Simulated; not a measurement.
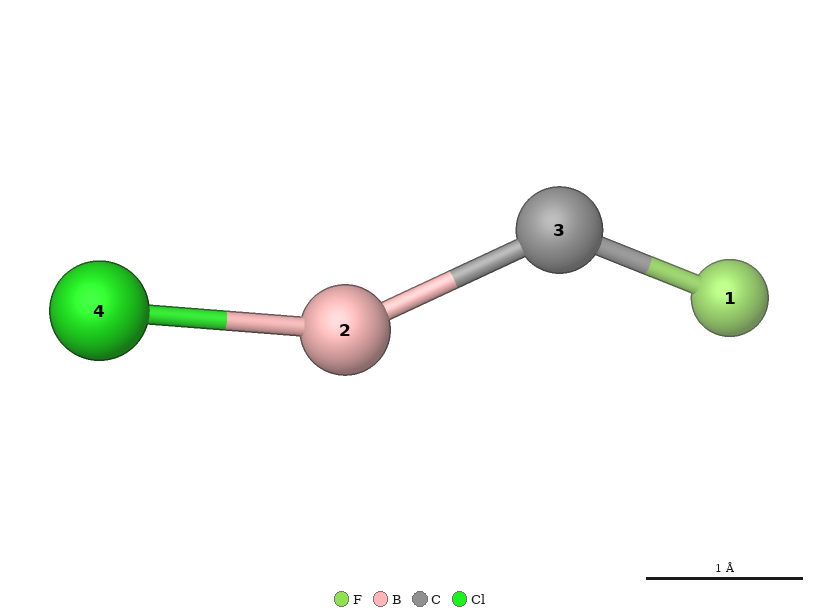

Orthographic view. Distant atoms are faded towards the background colour. State: charge +1, singlet. The geometry was computed by an optimisation with PBE-D4/def2-SVP. No frequency run is at hand to confirm it as a minimum.

Give the geometry as a Z-matrix, atoms in numerical order, with these reference atoms: 2 to 1; 3 to 1, 2; 4 to 2, 3, 1.

```
F  
B    1   2.536
C    1   1.245   2    26.4
Cl   2   1.637   3   149.3   1  -179.9
```

The calculation behind this (4 atoms in its input) took 18 s of wall time on 2 threads of AMD EPYC 9R45. The host was shared, and the program was a development build.
